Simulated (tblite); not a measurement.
Geometry relaxation, with input and output: C8H20Ge (part 1 of 2)

C8H20Ge (tetraethylgermane), SMILES C[CH2][Ge]([CH2]C)([CH2]C)[CH2]C, computed with GFN2-xTB geometry optimisation, gas phase (tblite 0.8.0).

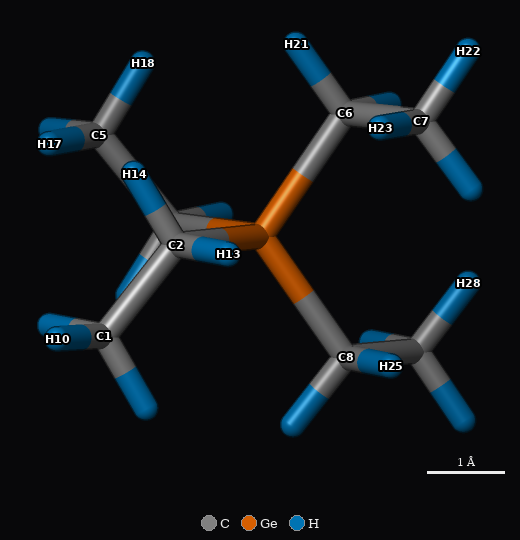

*The starting structure (stick view, seen on its broad side; atoms are numbered from 1 in the order of the input). Sticks mark near contacts.*

Bond lengths as drawn: C–C 1.52 to 1.53 Å, C–Ge 1.94 to 1.99 Å and C–H 1.07 to 1.14 Å.

Results in brief:

- outcome: converged
- total energy: −795.2814 eV
- hardware: 1 CPU thread, shared host
- wall time: 3.6 s
- peak memory: 0.19 GiB

Input file:
```
{"job": {"kind": "relax", "xc": "GFN2-xTB", "basis": "xTB"}, "charge": 0, "multiplicity": 1}
C     -1.465100    -2.335300     0.790700
C     -1.005100    -0.989900     1.328200
Ge     0.017400    -0.007600     0.003200
C     -1.099100     0.274200    -1.614900
C     -2.407900     0.951900    -1.236300
C      0.478100     1.742500     0.719300
C      1.426000     1.599900     1.907100
C      1.613300    -0.996200    -0.480000
C      2.469400    -0.227500    -1.467700
H     -2.046800    -2.881100     1.589600
H     -0.626400    -2.953400     0.464900
H     -2.169000    -2.169000    -0.066200
H     -0.343000    -1.179200     2.239500
H     -1.855100    -0.393600     1.674500
H     -1.316500    -0.712300    -2.051500
H     -0.537200     0.878600    -2.302200
H     -2.990000     0.347700    -0.529800
H     -2.207300     1.940200    -0.803400
H     -3.007800     1.101900    -2.162100
H      0.994800     2.343900    -0.056700
H     -0.441300     2.284500     1.052700
H      1.680300     2.602900     2.315200
H      0.945400     1.023700     2.745000
H      2.348200     1.069400     1.605300
H      2.187600    -1.211400     0.437300
H      1.276100    -1.970100    -0.939000
H      3.362300    -0.808000    -1.732000
H      2.787500     0.738800    -1.007400
H      1.891200    -0.009500    -2.401700
```

The first line tells a small driver script what to run in tblite; the rest is the geometry in Å.

Launch command:
```bash
OMP_NUM_THREADS=1 python <driver script> task.json out
```

What the program printed:
```
step      E/eV     max force
  0    -794.89037    1.734
  1    -795.10509    0.566
  2    -795.16108    0.365
  3    -795.18202    0.305
  4    -795.20080    0.294
  5    -795.21677    0.227
  6    -795.23318    0.289
  7    -795.24435    0.278
  8    -795.25285    0.201
  9    -795.25785    0.124
 10    -795.26041    0.077
 11    -795.26185    0.077
 12    -795.26332    0.086
 13    -795.26511    0.095
 14    -795.26695    0.095
 15    -795.26866    0.074
 16    -795.27048    0.093
 17    -795.27260    0.114
 18    -795.27470    0.090
 19    -795.27631    0.068
 20    -795.27746    0.059
 21    -795.27845    0.076
 22    -795.27929    0.066
 23    -795.27976    0.042
 24    -795.27996    0.025
 25    -795.28008    0.026
 26    -795.28020    0.029
 27    -795.28030    0.030
 28    -795.28036    0.018
 29    -795.28039    0.011
 30    -795.28042    0.013
 31    -795.28046    0.022
 32    -795.28051    0.024
 33    -795.28056    0.017
 34    -795.28063    0.018
 35    -795.28071    0.020
 36    -795.28081    0.032
 37    -795.28093    0.033
 38    -795.28106    0.021
 39    -795.28116    0.023
 40    -795.28123    0.018
 41    -795.28127    0.018
 42    -795.28132    0.013
 43    -795.28135    0.016
 44    -795.28138    0.011
 45    -795.28140    0.011
 46    -795.28141    0.008
```

Trajectory as extended XYZ (Å, eV, eV/Å), 17 of the 47 frames kept, from step=0 to step=46:
```
29
Properties=species:S:1:pos:R:3:forces:R:3 step=0 energy=-794.89037
C    -1.4651   -2.3353    0.7907   -1.4000  -0.2760   0.2780
C    -1.0051   -0.9899    1.3282    0.4790  -0.6960   1.5140
Ge    0.0174   -0.0076    0.0032   -0.5340   0.3470  -0.4790
C    -1.0991    0.2742   -1.6149   -0.3820  -0.6520   0.5980
C    -2.4079    0.9519   -1.2363   -0.3710   0.3250  -0.7670
C     0.4781    1.7425    0.7193    0.1490   1.0110   0.4420
C     1.4260    1.5999    1.9071   -0.0210   0.1080   0.8660
C     1.6133   -0.9962   -0.4800    0.2970  -1.1360  -0.2620
C     2.4694   -0.2275   -1.4677    0.1370   0.4990  -0.3780
H    -2.0468   -2.8811    1.5896    0.6170   0.3530  -0.8360
H    -0.6264   -2.9534    0.4649   -0.2240   0.1370   0.0770
H    -2.1690   -2.1690   -0.0662    0.6700  -0.2750   0.6460
H    -0.3430   -1.1792    2.2395   -0.8170   0.2570  -0.9480
H    -1.8551   -0.3936    1.6745    0.1120  -0.2000  -0.0010
H    -1.3165   -0.7123   -2.0515    0.1290   0.4060  -0.1540
H    -0.5372    0.8786   -2.3022    0.0210   0.1420  -0.4900
H    -2.9900    0.3477   -0.5298    0.2080   0.2320  -0.2310
H    -2.2073    1.9402   -0.8034   -0.1510  -0.3230  -0.0480
H    -3.0078    1.1019   -2.1621    0.1640  -0.0440   0.6630
H     0.9948    2.3439   -0.0567   -0.4640  -0.1440   0.3990
H    -0.4413    2.2845    1.0527    0.7380  -0.2700  -0.3620
H     1.6803    2.6029    2.3152    0.0300  -0.6700  -0.2460
H     0.9454    1.0237    2.7450    0.4370   0.4660  -0.8270
H     2.3482    1.0694    1.6053   -0.4580   0.3750   0.2470
H     2.1876   -1.2114    0.4373   -0.1200  -0.1530  -0.4670
H     1.2761   -1.9701   -0.9390    0.5670   0.7660   0.4850
H     3.3623   -0.8080   -1.7320   -0.1850   0.2670  -0.0220
H     2.7875    0.7388   -1.0074   -0.1780  -0.7080  -0.4880
H     1.8912   -0.0095   -2.4017    0.5480  -0.1440   0.7900
29
Properties=species:S:1:pos:R:3:forces:R:3 step=3 energy=-795.18202
C    -1.4903   -2.3401    0.8025    0.0450   0.0210   0.0700
C    -1.0058   -1.0137    1.3609   -0.0840   0.0420  -0.1470
Ge    0.0016    0.0020   -0.0034    0.0250  -0.0170   0.1290
C    -1.1116    0.2664   -1.6063   -0.0300   0.0630  -0.1220
C    -2.4157    0.9581   -1.2540    0.0000   0.0040  -0.0510
C     0.4913    1.7670    0.7402    0.0370  -0.0990  -0.0040
C     1.4262    1.6079    1.9245    0.0240   0.1150  -0.0340
C     1.6254   -1.0144   -0.4908   -0.0510   0.1530   0.0300
C     2.4748   -0.2267   -1.4724    0.0670  -0.1350   0.0520
H    -2.0334   -2.8795    1.5667   -0.1390  -0.2570   0.0870
H    -0.6459   -2.9438    0.4715   -0.0730  -0.0060   0.0440
H    -2.1492   -2.1783   -0.0465   -0.0240  -0.0240  -0.0150
H    -0.3657   -1.1751    2.2209   -0.0080  -0.0860   0.1850
H    -1.8492   -0.4043    1.6789   -0.0820  -0.0720   0.1510
H    -1.3129   -0.7007   -2.0631   -0.0080   0.0310  -0.1620
H    -0.5457    0.8740   -2.3150   -0.1440  -0.0900  -0.0960
H    -2.9820    0.3602   -0.5423   -0.0320   0.0410  -0.0440
H    -2.2146    1.9282   -0.8059   -0.0550   0.0220  -0.0020
H    -3.0114    1.1032   -2.1471   -0.2080   0.0700  -0.0860
H     0.9778    2.3461   -0.0423   -0.0380   0.1790   0.0440
H    -0.4174    2.2824    1.0410    0.0350   0.1670   0.0190
H     1.6874    2.5841    2.3125    0.1930   0.1450   0.1720
H     0.9576    1.0369    2.7198   -0.0570  -0.0370   0.0360
H     2.3297    1.0862    1.6175    0.0470   0.0600   0.0650
H     2.1865   -1.2225    0.4187    0.0990  -0.1540  -0.0770
H     1.3007   -1.9549   -0.9261    0.2000  -0.1540  -0.0420
H     3.3592   -0.7956   -1.7366    0.1830   0.0090  -0.1250
H     2.7825    0.7159   -1.0256    0.0470   0.0050  -0.0520
H     1.9104   -0.0131   -2.3765    0.0300   0.0020  -0.0280
29
Properties=species:S:1:pos:R:3:forces:R:3 step=6 energy=-795.23318
C    -1.4998   -2.3449    0.8179   -0.1310  -0.1360  -0.0220
C    -1.0171   -1.0185    1.3659    0.0250  -0.0180   0.2310
Ge   -0.0028    0.0037    0.0057    0.0170  -0.0260  -0.1450
C    -1.1213    0.2693   -1.6181   -0.0120  -0.0460  -0.0310
C    -2.4238    0.9629   -1.2696   -0.1260   0.0320  -0.0280
C     0.4998    1.7719    0.7477   -0.0650   0.1950  -0.0460
C     1.4317    1.6274    1.9325    0.0620  -0.0110   0.1010
C     1.6278   -1.0111   -0.4919    0.1390  -0.2520  -0.0210
C     2.4886   -0.2409   -1.4719    0.0590   0.1410  -0.1150
H    -2.0466   -2.9136    1.5675   -0.0380  -0.0060   0.0140
H    -0.6615   -2.9430    0.4809    0.1420  -0.1120   0.0110
H    -2.1464   -2.1858   -0.0401   -0.1190  -0.0030  -0.0140
H    -0.3798   -1.1855    2.2359   -0.0390  -0.0290  -0.0020
H    -1.8596   -0.4195    1.7032   -0.1060   0.0090   0.0680
H    -1.3137   -0.6922   -2.0916   -0.0630  -0.0390  -0.0110
H    -0.5675    0.8628   -2.3384    0.0540   0.1160  -0.1160
H    -2.9847    0.3702   -0.5540   -0.1000  -0.0700   0.0220
H    -2.2258    1.9273   -0.8089   -0.0090   0.0730  -0.0600
H    -3.0424    1.1144   -2.1521   -0.0190   0.0340  -0.0120
H     0.9664    2.3725   -0.0302    0.0910   0.0460  -0.0490
H    -0.4021    2.3051    1.0401   -0.0620   0.0470   0.0970
H     1.7171    2.5956    2.3363   -0.0080   0.0350   0.0630
H     0.9554    1.0401    2.7142   -0.0090   0.0730   0.0750
H     2.3316    1.1018    1.6320    0.1520  -0.0170  -0.0070
H     2.2010   -1.2487    0.4014    0.0730   0.0150   0.1000
H     1.3398   -1.9679   -0.9265   -0.0210  -0.0190  -0.0630
H     3.3832   -0.7899   -1.7555    0.0260  -0.0610   0.0150
H     2.7895    0.7081   -1.0397    0.1100   0.0750   0.0630
H     1.9233   -0.0157   -2.3711   -0.0230  -0.0480  -0.1210
29
Properties=species:S:1:pos:R:3:forces:R:3 step=9 energy=-795.25785
C    -1.5111   -2.3585    0.8241    0.0520   0.0140  -0.0080
C    -1.0275   -1.0253    1.3829   -0.0720  -0.0840  -0.0570
Ge   -0.0020    0.0014    0.0004    0.0160   0.0010   0.0190
C    -1.1299    0.2710   -1.6326   -0.0490   0.0520  -0.0490
C    -2.4379    0.9669   -1.2788    0.0160  -0.0250   0.0160
C     0.5022    1.7909    0.7505    0.0700   0.0190   0.0660
C     1.4409    1.6381    1.9419    0.0020   0.0020  -0.0510
C     1.6455   -1.0263   -0.4961    0.0840   0.0440  -0.0500
C     2.5021   -0.2392   -1.4803    0.0050  -0.0230   0.0130
H    -2.0593   -2.9342    1.5702    0.0070   0.0520  -0.0310
H    -0.6604   -2.9523    0.4894   -0.0600   0.0010   0.0490
H    -2.1577   -2.1912   -0.0365   -0.0250  -0.0440   0.0710
H    -0.3891   -1.1959    2.2489   -0.0010  -0.0250   0.0110
H    -1.8751   -0.4287    1.7242    0.0170  -0.0420  -0.0080
H    -1.3220   -0.6913   -2.1085   -0.0610   0.0070   0.0400
H    -0.5769    0.8666   -2.3604   -0.0240   0.0330   0.0410
H    -2.9969    0.3699   -0.5601   -0.0330   0.0070  -0.0480
H    -2.2342    1.9332   -0.8183   -0.0310  -0.0180  -0.0710
H    -3.0625    1.1245   -2.1575    0.0320  -0.0040   0.0090
H     0.9702    2.3931   -0.0283    0.0490  -0.0120   0.0110
H    -0.4005    2.3235    1.0508    0.0120  -0.0250   0.0520
H     1.7322    2.6046    2.3564   -0.0710  -0.0620  -0.0230
H     0.9540    1.0505    2.7197    0.0570   0.0910   0.0150
H     2.3460    1.1108    1.6409   -0.0280   0.0460   0.0290
H     2.2175   -1.2618    0.4016    0.0220   0.0510   0.0040
H     1.3593   -1.9809   -0.9358   -0.0250  -0.0010  -0.0560
H     3.3985   -0.7915   -1.7646   -0.0500   0.0170   0.0250
H     2.8052    0.7104   -1.0418    0.0350  -0.0420  -0.0140
H     1.9293   -0.0223   -2.3807    0.0530  -0.0290  -0.0030
29
Properties=species:S:1:pos:R:3:forces:R:3 step=12 energy=-795.26332
C    -1.5119   -2.3615    0.8250   -0.0320  -0.0110   0.0120
C    -1.0322   -1.0320    1.3834    0.0630   0.0480  -0.0160
Ge   -0.0004    0.0012    0.0001   -0.0070   0.0080   0.0050
C    -1.1349    0.2743   -1.6376    0.0250  -0.0190   0.0630
C    -2.4411    0.9663   -1.2807   -0.0190   0.0140  -0.0240
C     0.5068    1.7961    0.7544   -0.0230  -0.0600  -0.0380
C     1.4433    1.6406    1.9413    0.0040   0.0110   0.0300
C     1.6541   -1.0278   -0.5003   -0.0790   0.0220   0.0250
C     2.5060   -0.2397   -1.4821    0.0150  -0.0100  -0.0060
H    -2.0620   -2.9339    1.5691   -0.0190  -0.0040   0.0450
H    -0.6636   -2.9564    0.4953    0.0030  -0.0380  -0.0040
H    -2.1637   -2.1971   -0.0298   -0.0230  -0.0270  -0.0130
H    -0.3925   -1.2010    2.2508   -0.0150  -0.0220  -0.0300
H    -1.8778   -0.4353    1.7275   -0.0030  -0.0270  -0.0240
H    -1.3305   -0.6901   -2.1079   -0.0260   0.0200   0.0150
H    -0.5811    0.8722   -2.3619   -0.0260   0.0160   0.0170
H    -3.0037    0.3697   -0.5658   -0.0200   0.0000  -0.0150
H    -2.2391    1.9340   -0.8271   -0.0190   0.0210  -0.0030
H    -3.0639    1.1260   -2.1588   -0.0040  -0.0150  -0.0430
H     0.9765    2.3961   -0.0262    0.0120  -0.0130   0.0320
H    -0.3978    2.3246    1.0589    0.0420  -0.0210   0.0150
H     1.7288    2.6034    2.3590   -0.0040   0.0720  -0.0050
H     0.9590    1.0613    2.7238    0.0070  -0.0050   0.0380
H     2.3488    1.1164    1.6450    0.0290   0.0020   0.0000
H     2.2236   -1.2588    0.4013    0.0050   0.0250  -0.0420
H     1.3618   -1.9815   -0.9431    0.0200   0.0490  -0.0010
H     3.3993   -0.7920   -1.7646    0.0500  -0.0350  -0.0090
H     2.8129    0.7075   -1.0433    0.0190  -0.0030  -0.0120
H     1.9359   -0.0266   -2.3840    0.0270   0.0030  -0.0120
29
Properties=species:S:1:pos:R:3:forces:R:3 step=14 energy=-795.26695
C    -1.5139   -2.3641    0.8270   -0.0570  -0.0470   0.0020
C    -1.0314   -1.0340    1.3798    0.0310   0.0050   0.0420
Ge    0.0002    0.0020    0.0014   -0.0270  -0.0020  -0.0470
C    -1.1372    0.2762   -1.6358    0.0000  -0.0190   0.0610
C    -2.4446    0.9666   -1.2842   -0.0470   0.0380  -0.0190
C     0.5098    1.7933    0.7553   -0.0130  -0.0110   0.0060
C     1.4455    1.6439    1.9425    0.0260   0.0050   0.0810
C     1.6537   -1.0245   -0.5019   -0.0200  -0.0080  -0.0070
C     2.5104   -0.2423   -1.4832    0.0320   0.0290  -0.0400
H    -2.0658   -2.9332    1.5724   -0.0040   0.0030   0.0690
H    -0.6680   -2.9627    0.5003    0.0160  -0.0460  -0.0260
H    -2.1704   -2.2052   -0.0247   -0.0070  -0.0080  -0.0470
H    -0.3964   -1.2075    2.2497    0.0170  -0.0030  -0.0300
H    -1.8792   -0.4438    1.7271   -0.0130   0.0250  -0.0300
H    -1.3404   -0.6868   -2.1053    0.0240   0.0090   0.0030
H    -0.5878    0.8777   -2.3600    0.0010  -0.0110   0.0060
H    -3.0110    0.3702   -0.5726   -0.0170   0.0050   0.0100
H    -2.2454    1.9361   -0.8350   -0.0200   0.0370   0.0340
H    -3.0648    1.1253   -2.1642   -0.0010  -0.0240  -0.0580
H     0.9828    2.3966   -0.0208   -0.0130  -0.0230   0.0090
H    -0.3911    2.3227    1.0669    0.0040  -0.0100  -0.0220
H     1.7246    2.6086    2.3596    0.0190   0.0880  -0.0290
H     0.9645    1.0703    2.7307   -0.0120  -0.0470   0.0290
H     2.3524    1.1219    1.6488    0.0460  -0.0030   0.0060
H     2.2288   -1.2532    0.3962   -0.0210  -0.0010  -0.0140
H     1.3654   -1.9771   -0.9493   -0.0020   0.0330   0.0320
H     3.4039   -0.7952   -1.7652    0.0360  -0.0550   0.0110
H     2.8208    0.7038   -1.0464    0.0170   0.0260  -0.0050
H     1.9448   -0.0298   -2.3874    0.0060   0.0170  -0.0280
29
Properties=species:S:1:pos:R:3:forces:R:3 step=17 energy=-795.27260
C    -1.5214   -2.3737    0.8298    0.0250  -0.0110   0.0000
C    -1.0300   -1.0396    1.3761   -0.0770  -0.0790  -0.0300
Ge   -0.0015    0.0024   -0.0007    0.0100  -0.0120   0.0310
C    -1.1433    0.2795   -1.6278   -0.0650   0.0510  -0.0550
C    -2.4556    0.9716   -1.2905   -0.0080   0.0040   0.0160
C     0.5154    1.7871    0.7609    0.0390   0.0210   0.0840
C     1.4523    1.6498    1.9530    0.0080   0.0100  -0.0090
C     1.6535   -1.0169   -0.5075    0.0790   0.0310  -0.0560
C     2.5217   -0.2436   -1.4897    0.0130   0.0060  -0.0110
H    -2.0718   -2.9309    1.5873    0.0180   0.0080   0.0060
H    -0.6756   -2.9784    0.5051   -0.0640  -0.0080   0.0000
H    -2.1812   -2.2194   -0.0224    0.0310  -0.0120   0.0100
H    -0.3979   -1.2179    2.2451    0.0440   0.0160   0.0040
H    -1.8819   -0.4529    1.7216    0.0260   0.0430  -0.0200
H    -1.3515   -0.6810   -2.0999    0.0560  -0.0120   0.0050
H    -0.5979    0.8834   -2.3543    0.0250  -0.0410   0.0160
H    -3.0254    0.3730   -0.5825   -0.0220   0.0450   0.0020
H    -2.2596    1.9439   -0.8431   -0.0530  -0.0040   0.0100
H    -3.0654    1.1206   -2.1809    0.0160  -0.0060  -0.0030
H     0.9907    2.3933   -0.0114   -0.0260  -0.0330  -0.0110
H    -0.3818    2.3183    1.0759   -0.0490   0.0070  -0.0360
H     1.7202    2.6272    2.3553    0.0200  -0.0330  -0.0290
H     0.9727    1.0782    2.7455    0.0330  -0.0050  -0.0090
H     2.3634    1.1317    1.6575   -0.0070   0.0380   0.0630
H     2.2329   -1.2444    0.3874   -0.0430  -0.0130   0.0290
H     1.3688   -1.9677   -0.9552   -0.0360  -0.0420   0.0150
H     3.4141   -0.8074   -1.7633   -0.0400   0.0000   0.0280
H     2.8359    0.7017   -1.0525    0.0170   0.0110  -0.0300
H     1.9605   -0.0320   -2.3972    0.0280   0.0230  -0.0220
29
Properties=species:S:1:pos:R:3:forces:R:3 step=20 energy=-795.27746
C    -1.5283   -2.3845    0.8330    0.0060   0.0110   0.0120
C    -1.0335   -1.0511    1.3719    0.0380   0.0340  -0.0220
Ge   -0.0023    0.0016    0.0000    0.0160   0.0000   0.0200
C    -1.1541    0.2862   -1.6241    0.0440  -0.0070   0.0080
C    -2.4676    0.9773   -1.2957    0.0090  -0.0160  -0.0030
C     0.5218    1.7836    0.7733   -0.0460  -0.0150  -0.0320
C     1.4593    1.6564    1.9635   -0.0160   0.0040  -0.0280
C     1.6593   -1.0093   -0.5175   -0.0430  -0.0190   0.0220
C     2.5333   -0.2428   -1.4977   -0.0190  -0.0070   0.0130
H    -2.0753   -2.9290    1.6015   -0.0120  -0.0300  -0.0260
H    -0.6885   -2.9950    0.5086   -0.0130  -0.0280   0.0070
H    -2.1872   -2.2336   -0.0199   -0.0050  -0.0120   0.0230
H    -0.3953   -1.2247    2.2393   -0.0100   0.0140  -0.0160
H    -1.8812   -0.4553    1.7138    0.0310   0.0050  -0.0040
H    -1.3537   -0.6771   -2.0947    0.0220  -0.0080   0.0110
H    -0.6028    0.8841   -2.3488    0.0310   0.0090  -0.0170
H    -3.0416    0.3810   -0.5902   -0.0360   0.0220   0.0050
H    -2.2792    1.9512   -0.8482   -0.0440  -0.0020  -0.0180
H    -3.0649    1.1160   -2.1961   -0.0190   0.0280   0.0240
H     0.9938    2.3856   -0.0042   -0.0090  -0.0240  -0.0110
H    -0.3791    2.3152    1.0789   -0.0260   0.0030  -0.0030
H     1.7204    2.6411    2.3491    0.0230  -0.0310   0.0450
H     0.9840    1.0840    2.7580    0.0360   0.0320   0.0120
H     2.3740    1.1443    1.6729    0.0140   0.0120   0.0320
H     2.2307   -1.2385    0.3826   -0.0190   0.0030   0.0120
H     1.3683   -1.9630   -0.9574   -0.0060  -0.0120  -0.0090
H     3.4201   -0.8190   -1.7590    0.0000   0.0190  -0.0120
H     2.8518    0.7019   -1.0622    0.0180   0.0030  -0.0290
H     1.9782   -0.0305   -2.4089    0.0350   0.0120  -0.0160
```
